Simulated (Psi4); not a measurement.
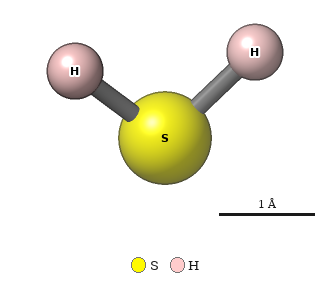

**Figure 1.** The structure (ball-and-stick view, seen at a tilt). Bond lengths as drawn: H–S 1.34 Å.

**Run report: H2S, property calculation**

- system: H2S, SMILES S
- method: CASSCF/aug-cc-pCVDZ, RHF, sfX2C (Psi4 1.11)

The geometry comes from this level: PBE0-D4/def2-TZVP.

## Input (job.json)
```
{
 "schema_name": "qcschema_input",
 "schema_version": 1,
 "molecule": {
  "schema_name": "qcschema_molecule",
  "schema_version": 2,
  "symbols": ["S", "H", "H"],
  "geometry": [0.93635929, -0.53025715, 0.4609042, 0.18500419, 1.88537975, 0.30689152, -1.12136348, -1.3551226, -0.76779572],
  "molecular_charge": 0,
  "molecular_multiplicity": 1,
  "fix_symmetry": "c1"
 },
 "driver": "energy",
 "model": {
  "method": "casscf",
  "basis": "aug-cc-pCVDZ"
 },
 "keywords": {
  "scf_type": "disk_df",
  "restricted_docc": [6],
  "mcscf_type": "df",
  "mcscf_algorithm": "ts",
  "mcscf_maxiter": 60,
  "active": [6],
  "nat_orbs": true,
  "mcscf_r_convergence": 0.0001,
  "mcscf_e_convergence": 1e-06,
  "relativistic": "x2c",
  "scf_properties": ["NO_OCCUPATIONS", "MBIS_CHARGES", "MULTIPOLE(3)", "DIPOLE"]
 }
}
```

Machine: 1 thread of Intel Xeon (Granite Rapids), 192 GiB of memory available, shared host.

Run as:
```bash
psi4 --qcschema job.json -n 1 --memory 1600MB
```

## What the program printed
```
Psi4 1.11 release

Relativistic analytic gradients are not implemented yet, re-routing to finite differences.

   => Loading Basis Set <=

    Name: AUG-CC-PCVDZ
    Role: ORBITAL
    Keyword: BASIS

         ---------------------------------------------------------
                                   SCF
                              RHF Reference
                        1 Threads,   1525 MiB Core
         ---------------------------------------------------------

  ==> Geometry <==

    Molecular point group: c1
    Full point group: Cs

    Geometry (in Bohr), charge = 0, multiplicity = 1:

       Center              X                  Y                   Z               Mass
    ------------   -----------------  -----------------  -----------------  -----------------
         S            0.092732776075    -0.047382375429    -0.000000000000    31.972071174400
         H           -0.639200816361     2.379102580387     0.000000000000     1.007825032230
         H           -2.302638116062    -0.875952101698     0.000000000000     1.007825032230

  Running in c1 symmetry.

  Rotational constants: A =     10.29695  B =      8.94035  C =      4.78541 [cm^-1]
  Rotational constants: A = 308694.89139  B = 268024.91026  C = 143462.94392 [MHz]
  Nuclear repulsion =   12.899079527231992

  Charge       = 0
  Multiplicity = 1
  Electrons    = 18
  Nalpha       = 9
  Nbeta        = 9

  ==> Algorithm <==

  SCF Algorithm Type is DISK_DF.
  DIIS enabled.
  MOM disabled.
  Fractional occupation disabled.
  Guess Type is SAD.
  Energy threshold   = 1.00e-08
  Density threshold  = 1.00e-08
  Integral threshold = 1.00e-12

  ==> Primary Basis <==

  Basis Set: AUG-CC-PCVDZ
    Blend: AUG-CC-PCVDZ
    Number of shells: 24
    Number of basis functions: 54
    Number of Cartesian functions: 57
    Spherical Harmonics?: true
    Max angular momentum: 2

   => Loading Basis Set <=

    Name: (AUG-CC-PCVDZ AUX)
    Role: JKFIT
    Keyword: DF_BASIS_SCF

   => Loading Basis Set <=

    Name: (AUG-CC-PCVDZ AUX)
    Role: DECON
    Keyword: BASIS_RELATIVISTIC

  ==> Integral Setup <==

  ==> DiskDFJK: Density-Fitted J/K Matrices <==

    J tasked:                  Yes
    K tasked:                  Yes
    wK tasked:                  No
    Integrals threads:           1
    Memory [MiB]:             1144
    Algorithm:                Core
    Integral Cache:           NONE
    Schwarz Cutoff:          1E-12
    Fitting Condition:       1E-10

   => Auxiliary Basis Set <=

  Basis Set: (AUG-CC-PCVDZ AUX)
    Blend: DEF2-UNIVERSAL-JKFIT
    Number of shells: 50
    Number of basis functions: 164
    Number of Cartesian functions: 195
    Spherical Harmonics?: true
    Max angular momentum: 4

 OEINTS: Using relativistic (X2C) overlap, kinetic, and potential integrals.
         ------------------------------------------------------------
         Spin-Free X2C Integrals at the One-Electron Level (SFX2C-1e)
         ------------------------------------------------------------

  ==> X2C Options <==

    Computational Basis: AUG-CC-PCVDZ
    X2C Basis: (AUG-CC-PCVDZ AUX)
    The X2C Hamiltonian will be computed in the X2C Basis

    Comparing only 54 out of 81 elements of H_Dirac

    The 1-norm of |H_X2C - H_Dirac| is: 10.901491269966

    WARNING: The X2C and Dirac Hamiltonians have substatially different eigenvalues!
             This is probably caused by the recontraction of the basis set.

  Minimum eigenvalue in the overlap matrix is 9.2321104775E-04.
  Reciprocal condition number of the overlap matrix is 1.6574114388E-04.
    Using symmetric orthogonalization.

  ==> Pre-Iterations <==

  SCF Guess: Superposition of Atomic Densities via on-the-fly atomic UHF (no occupation information).

   -------------------------
    Irrep   Nso     Nmo
   -------------------------
     A         54      54
   -------------------------
    Total      54      54
   -------------------------

  ==> Iterations <==

                           Total Energy        Delta E     RMS |[F,P]|

   @DF-RHF iter SAD:  -399.34926499747610   -3.99349e+02   0.00000e+00
   @DF-RHF iter   1:  -399.63165789650122   -2.82393e-01   5.37227e-03 DIIS/ADIIS
   @DF-RHF iter   2:  -399.66352279417509   -3.18649e-02   1.98147e-03 DIIS/ADIIS
   @DF-RHF iter   3:  -399.66746452394545   -3.94173e-03   3.55492e-04 DIIS/ADIIS
   @DF-RHF iter   4:  -399.66807949571790   -6.14972e-04   7.58513e-05 DIIS
   @DF-RHF iter   5:  -399.66811176469014   -3.22690e-05   1.30735e-05 DIIS
   @DF-RHF iter   6:  -399.66811259045431   -8.25764e-07   2.76145e-06 DIIS
   @DF-RHF iter   7:  -399.66811262533179   -3.48775e-08   7.59908e-07 DIIS
   @DF-RHF iter   8:  -399.66811262820272   -2.87093e-09   1.64141e-07 DIIS
   @DF-RHF iter   9:  -399.66811262830242   -9.97034e-11   2.20783e-08 DIIS
   @DF-RHF iter  10:  -399.66811262830464   -2.21689e-12   4.45707e-09 DIIS
  Energy and wave function converged.

  ==> Post-Iterations <==

    Orbital Energies [Eh]
    ---------------------

    Doubly Occupied:

       1A    -92.220090     2A     -9.017918     3A     -6.649673
       4A     -6.648904     5A     -6.646865     6A     -0.986784
       7A     -0.588212     8A     -0.501835     9A     -0.384218

    Virtual:

      10A      0.034385    11A      0.062029    12A      0.112062
      13A      0.119343    14A      0.124829    15A      0.176503
      16A      0.209967    17A      0.241651    18A      0.276808
      19A      0.314039    20A      0.319131    21A      0.414995
      22A      0.465426    23A      0.480953    24A      0.535279
      25A      0.536523    26A      0.540564    27A      0.575496
      28A      0.604551    29A      0.840002    30A      0.867006
      31A      0.870671    32A      0.890000    33A      1.110670
      34A      1.132888    35A      1.152561    36A      1.167442
      37A      1.245980    38A      1.389128    39A      1.604554
      40A      1.848033    41A      1.848520    42A      1.898695
      43A      1.998641    44A      2.362095    45A      2.438108
      46A     10.522294    47A     10.724933    48A     10.928152
      49A     14.060761    50A     14.063547    51A     14.064714
      52A     14.073353    53A     14.109153    54A     16.589019

    Final Occupation by Irrep:
              A
    DOCC [     9 ]
    NA   [     9 ]
    NB   [     9 ]

  @DF-RHF Final Energy:  -399.66811262830464

   => Energetics <=

    Nuclear Repulsion Energy =             12.8990795272319918
    One-Electron Energy =                -577.8453874734651663
    Two-Electron Energy =                 165.2781953179285495
    Total Energy =                       -399.6681126283046979

Computation Completed

Properties will be evaluated at   0.000000,   0.000000,   0.000000 [a0]

Properties computed using the SCF density matrix

 Multipole Moments:

 ------------------------------------------------------------------------------------
     Multipole            Electronic (a.u.)      Nuclear  (a.u.)        Total (a.u.)
 ------------------------------------------------------------------------------------

 L = 1.  Multiply by 2.5417464519 to convert [e a0] to [Debye]
 Dipole X            :          1.0691799           -1.4581145           -0.3889346
 Dipole Y            :         -0.5462844            0.7450325            0.1987481
 Dipole Z            :          0.0000000            0.0000000            0.0000000
 Magnitude           :                                                    0.4367733

 L = 2.  Multiply by 1.3450342976 to convert [e a0^2] to [Debye ang]
 Quadrupole XX       :        -15.7171099            5.8483099           -9.8688001
 Quadrupole XY       :         -0.0511755            0.4259740            0.3747985
 Quadrupole XZ       :         -0.0000000           -0.0000000           -0.0000000
 Quadrupole YY       :        -15.7903544            6.4633426           -9.3270118
 Quadrupole YZ       :         -0.0000000           -0.0000000           -0.0000000
 Quadrupole ZZ       :        -12.6077898            0.0000000          -12.6077898
 Traceless XX        :         -1.0120252            1.7444257            0.7324005
 Traceless YY        :         -1.0852697            2.3594584            1.2741888
 Traceless ZZ        :          2.0972949           -4.1038842           -2.0065893

 L = 3.  Multiply by 0.7117614979 to convert [e a0^3] to [Debye ang^2]
 Octupole XXX        :         12.5663981          -12.4573190            0.1090790
 Octupole XXY        :          2.8925891           -3.6788938           -0.7863047
 Octupole XXZ        :          0.0000000            0.0000000            0.0000000
 Octupole XYY        :          5.2551668           -5.3814240           -0.1262572
 Octupole XYZ        :          0.0000000            0.0000000            0.0000000
 Octupole XZZ        :          0.6037438           -0.0000000            0.6037438
 Octupole YYY        :        -11.9969777           12.7922146            0.7952368
 Octupole YYZ        :          0.0000000            0.0000000            0.0000000
 Octupole YZZ        :         -0.3083496           -0.0000000           -0.3083496
 Octupole ZZZ        :          0.0000000            0.0000000            0.0000000

 ------------------------------------------------------------------------------------

 Multipole Moments:

 ------------------------------------------------------------------------------------
     Multipole            Electronic (a.u.)      Nuclear  (a.u.)        Total (a.u.)
 ------------------------------------------------------------------------------------

 L = 1.  Multiply by 2.5417464519 to convert [e a0] to [Debye]
 Dipole X            :          1.0691799           -1.4581145           -0.3889346
 Dipole Y            :         -0.5462844            0.7450325            0.1987481
 Dipole Z            :          0.0000000            0.0000000            0.0000000
 Magnitude           :                                                    0.4367733

 ------------------------------------------------------------------------------------
  ==> Computing MBIS Charges <==

  Electron Count from Grid (Expected Number): 18.00000 (18.00000)
  Difference:  0.00000

  MBIS Charges: (a.u.)
   Center  Symbol  Z      Pop.       Charge
      1       S   16   16.340775   -0.340775
      2       H    1    0.829613    0.170387
      3       H    1    0.829614    0.170386

  MBIS Dipoles: [e a0]
   Center  Symbol  Z        X           Y           Z
      1       S   16    0.235780   -0.120454    0.000000
      2       H    1   -0.016619    0.080825   -0.000000
      3       H    1   -0.075242   -0.033889   -0.000000

  MBIS Quadrupoles: [e a0^2]
   Center  Symbol  Z      XX        XY        XZ        YY        YZ        ZZ
      1       S   16   -10.2814    0.2605   -0.0000   -9.9046   -0.0000   -11.5645
      2       H    1   -0.4818    0.0008   -0.0000   -0.4887   -0.0000   -0.5216
      3       H    1   -0.4872   -0.0030   -0.0000   -0.4834   -0.0000   -0.5217

  MBIS Octupoles: [e a0^3]
   Center  Symbol  Z      XXX       XXY       XXZ       XYY       XYZ       XZZ       YYY       YYZ       YZZ       ZZZ
      1       S   16    2.0953    0.3878   -0.0000    0.8563    0.0000    0.1956   -1.8957   -0.0000   -0.0999    0.0000
      2       H    1    0.0074    0.0441   -0.0000    0.0056   -0.0000   -0.0075    0.1086    0.0000    0.0521   -0.0000
      3       H    1   -0.0867   -0.0187    0.0000   -0.0295    0.0000   -0.0466   -0.0813    0.0000   -0.0244    0.0000

  MBIS Radial Moments:
   Center  Symbol  Z      [a0^2]      [a0^3]      [a0^4]
      1       S   16   31.750502   84.156117   270.340033
      2       H    1    1.492176    2.823394    6.387689
      3       H    1    1.492296    2.823732    6.388706

  MBIS Valence Widths: [a0]
   Center  Symbol  Z     Width
      1       S   16    0.589671
      2       H    1    0.391973
      3       H    1    0.391988

  MBIS Valence Charges: (a.u.)
   Center  Symbol  Z     Charge
      1       S   16   -7.542731
      2       H    1   -0.829613
      3       H    1   -0.829614
  Natural Orbital Occupations:

  Total Occupations:
  HONO-2 :    7  A    2.000
  HONO-1 :    8  A    2.000
  HONO-0 :    9  A    2.000
  LUNO+0 :   10  A    0.000
  LUNO+1 :   11  A    0.000
  LUNO+2 :   12  A    0.000
  LUNO+3 :   13  A    0.000

	total time  =          2 seconds =       0.03 minutes
  Constructing Basis Sets for MCSCF...

   => Loading Basis Set <=

    Name: (AUG-CC-PCVDZ AUX)
    Role: JKFIT
    Keyword: DF_BASIS_SCF

         ---------------------------------------------------------
                Multi-Configurational Self-Consistent Field
                            (a 'D E T C I' module)

         ---------------------------------------------------------

   ==> Parameters <==

    EX LEVEL       =        6      H0 BLOCKSIZE  =     1000
    VAL EX LEVEL   =        0      H0 GUESS SIZE =     1000
    H0COUPLINGSIZE =        0      H0 COUPLING   =       NO
    MAXITER        =       12      NUM PRINT     =       20
    NUM ROOTS      =        1      ICORE         =        1
    PRINT LVL      =        1      FCI           =      YES
    R CONV         = 1.00e-07      MIXED         =      YES
    E CONV         = 1.00e-06      MIXED4        =      YES
    R4S            =       NO      REPL OTF      =       NO
    DIAG METHOD    =      SEM      FOLLOW ROOT   =        0
    PRECONDITIONER = DAVIDSON      UPDATE        = DAVIDSON
    S              =   0.0000      Ms0           =      YES
    GUESS VECTOR   =  H0BLOCK      OPENTYPE      =     NONE
    COLLAPSE SIZE  =        1      HD AVG        = EVANGELISTI
    MAX NUM VECS   =       13      REF SYM       =     AUTO
    IOPEN        =       NO

    EX ALLOW       =  1  1  1  1  1  1
    STATE AVERAGE  =  0(1.00)

   ==> CI Orbital and Space information <==

   ------------------------------------
               Space    Total     A
   ------------------------------------
                 Nso       54    54
                 Nmo       54    54
               Ndocc        9     9
               Nsocc        0     0
   ------------------------------------
               MCSCF Spaces
   ------------------------------------
         Frozen DOCC        0     0
     Restricted DOCC        6     6
              Active        6     6
     Restricted UOCC       42    42
         Frozen UOCC        0     0
   ------------------------------------

   ==> Setting up CI strings <==

    There are 20 alpha and 20 beta strings
    The CI space requires 400 (4.00E+02) determinants and 1 blocks

   ==> Setting up DF-MCSCF integrals <==

  ==> DiskDFJK: Density-Fitted J/K Matrices <==

    J tasked:                  Yes
    K tasked:                  Yes
    wK tasked:                  No
    Integrals threads:           1
    Memory [MiB]:             1220
    Algorithm:                Core
    Integral Cache:           NONE
    Schwarz Cutoff:          1E-12
    Fitting Condition:       1E-10

   => Auxiliary Basis Set <=

  Basis Set: (AUG-CC-PCVDZ AUX)
    Blend: DEF2-UNIVERSAL-JKFIT
    Number of shells: 50
    Number of basis functions: 164
    Number of Cartesian functions: 195
    Spherical Harmonics?: true
    Max angular momentum: 4

  DFHelper Memory: AOs need 0.004 GiB; user supplied 1.192 GiB.
  SCF_SUBTYPE=INCORE selected. In-core MEM_DF algorithm will be used.
  Using in-core AOs.

   ==> Starting DF-MCSCF iterations <==

           Iter         Total Energy       Delta E   Orb RMS    CI RMS  NCI NORB
   @DF-MCSCF  1:   -399.668248722010   -1.3609e-04  5.43e-05  8.41e-13    1    1  Initial CI
      Warning! Maxstep = 2.02, scaling to 0.50
   @DF-MCSCF  2:   -399.675422054016   -7.1733e-03  1.46e-03  2.69e-08    8    1  TS
      Warning! Maxstep = 0.54, scaling to 0.50
   @DF-MCSCF  3:   -399.694232194615   -1.8810e-02  2.35e-03  6.98e-07    7    1  TS
   @DF-MCSCF  4:   -399.702580943647   -8.3487e-03  1.55e-03  1.29e-06    6    1  TS, DIIS
   @DF-MCSCF  5:   -399.707536008382   -4.9551e-03  1.20e-03  3.68e-07    7    1  TS, DIIS
   @DF-MCSCF  6:   -399.710350425021   -2.8144e-03  7.76e-04  4.05e-07    7    1  TS, DIIS
   @DF-MCSCF  7:   -399.710913154933   -5.6273e-04  4.81e-04  2.28e-07    7    1  TS, DIIS
   @DF-MCSCF  8:   -399.711189605171   -2.7645e-04  3.37e-04  1.03e-07    7    1  TS, DIIS
   @DF-MCSCF  9:   -399.711382240715   -1.9264e-04  2.81e-04  8.78e-08    7    1  TS, DIIS
   @DF-MCSCF 10:   -399.711684026922   -3.0179e-04  2.33e-04  1.98e-07    7    1  TS, DIIS
   @DF-MCSCF 11:   -399.711849008203   -1.6498e-04  2.18e-04  9.94e-08    7    1  TS, DIIS
   @DF-MCSCF 12:   -399.712263216785   -4.1421e-04  2.11e-04  2.72e-08    8    1  TS, DIIS
   @DF-MCSCF 13:   -399.712386321162   -1.2310e-04  1.99e-04  9.01e-08    7    1  TS, DIIS
   @DF-MCSCF 14:   -399.712539744889   -1.5342e-04  2.34e-04  2.96e-08    8    1  TS, DIIS
   @DF-MCSCF 15:   -399.712473564597    6.6180e-05  2.02e-04  1.13e-07    7    1  TS, DIIS
   @DF-MCSCF 16:   -399.712547762955   -7.4198e-05  8.07e-05  2.75e-08    8    1  TS, DIIS
   @DF-MCSCF 17:   -399.712553000720   -5.2378e-06  3.17e-05  2.98e-08    7    1  TS, DIIS
   @DF-MCSCF 18:   -399.712553290957   -2.9024e-07  1.80e-05  1.83e-08    6    1  TS, DIIS

          @DF-MCSCF has converged!

   @DF-MCSCF Final Energy: -399.712553290957032

   Computing CI Natural Orbitals

   ==> Starting CI iterations <==

    H0 Block Eigenvalue = -399.71255329

    Simultaneous Expansion Method (Block Davidson Method)
    Using 1 initial trial vectors

     Iter   Root       Total Energy       Delta E      C RMS

   @CI  0:     0   -399.712553290957   -8.9301E+00   4.8693E-13
    Warning: Norm of correction (root 0) is < 1.0E-13
   @CI  1:     0   -399.712553290957   0.0000E+00   4.7526E-13 c

   ==> Energetics <==

    SCF energy =         -399.668112628304698
    Total MCSCF energy = -399.712553290957032

   ==> MCSCF root 0 information <==

    MCSCF Root 0 energy =  -399.712553290957203

   Active Space Natural occupation numbers:

         A   1.987252         A   1.975696         A   1.968140
         A   0.032292         A   0.024413         A   0.012207

   The 20 most important determinants:

    *   1    0.982780  (    0,    0)  7AX 8AX 9AX
    *   2   -0.078961  (    1,    1)  7AX 8AX 10AX
    *   3   -0.077247  (    6,    6)  8AX 9AX 11AX
    *   4   -0.064814  (    2,    2)  7AX 9AX 10AX
    *   5    0.040429  (    0,   13)  7AX 8AA 9AA 10AB 12AB
    *   6    0.040429  (   13,    0)  7AX 8AB 9AB 10AA 12AA
    *   7   -0.039076  (    2,    4)  7AX 8AB 9AA 10AA 11AB
    *   8   -0.039076  (    4,    2)  7AX 8AA 9AB 10AB 11AA
    *   9   -0.037498  (    4,    4)  7AX 8AX 11AX
    *  10   -0.036674  (   10,   10)  7AX 8AX 12AX
    *  11   -0.036224  (    1,    5)  7AX 8AA 9AB 10AA 11AB
    *  12   -0.036224  (    5,    1)  7AX 8AB 9AA 10AB 11AA
    *  13   -0.032027  (   11,   11)  7AX 9AX 12AX
    *  14   -0.026856  (    5,    5)  7AX 9AX 11AX
    *  15   -0.025855  (    4,   10)  7AX 8AX 11AA 12AB
    *  16   -0.025855  (   10,    4)  7AX 8AX 11AB 12AA
    *  17    0.024707  (    1,   11)  7AX 8AA 9AB 10AA 12AB
    *  18    0.024707  (   11,    1)  7AX 8AB 9AA 10AB 12AA
    *  19    0.017426  (    5,   11)  7AX 9AX 11AA 12AB
    *  20    0.017426  (   11,    5)  7AX 9AX 11AB 12AA

Properties will be evaluated at   0.000000,   0.000000,   0.000000 [a0]

Properties computed using the CASSCF density matrix

 Multipole Moments:

 ------------------------------------------------------------------------------------
     Multipole            Electronic (a.u.)      Nuclear  (a.u.)        Total (a.u.)
 ------------------------------------------------------------------------------------

 L = 1.  Multiply by 2.5417464519 to convert [e a0] to [Debye]
 Dipole X            :          1.0859153           -1.4581145           -0.3721993
 Dipole Y            :         -0.5548377            0.7450325            0.1901948
 Dipole Z            :         -0.0000000            0.0000000           -0.0000000
 Magnitude           :                                                    0.4179789

 ------------------------------------------------------------------------------------

    Psi4 run time: 0:00:03.79
```

## File result.json
```
{
 "driver": "energy",
 "model": {
  "method": "casscf",
  "basis": "aug-cc-pCVDZ"
 },
 "success": true,
 "return_result": -399.7125532909572,
 "properties": {
  "calcinfo_nbasis": 54,
  "calcinfo_nmo": 54,
  "calcinfo_nalpha": 9,
  "calcinfo_nbeta": 9,
  "calcinfo_natom": 3,
  "nuclear_repulsion_energy": 12.899079527231992,
  "return_energy": -399.7125532909572,
  "scf_one_electron_energy": -577.8453874734652,
  "scf_two_electron_energy": 165.27819531792855,
  "scf_dipole_moment": [-0.388934602539732, 0.19874809770239255, 6.364266841620231e-14],
  "scf_total_energy": -399.66811262830464,
  "scf_iterations": 10
 }
}
```

## Key numbers

- outcome: converged
- total energy: −399.712553 hartree
- SCF energy: −399.668113 hartree
- CASSCF energy: −399.712553 hartree
- correlation energy: −0.044441 hartree
- basis functions: 54
- wall time: 5.4 s
- peak memory: 0.33 GiB

## Notes

The record of the run, not the program, notes: active space taken by orbital order; may be a local solution.
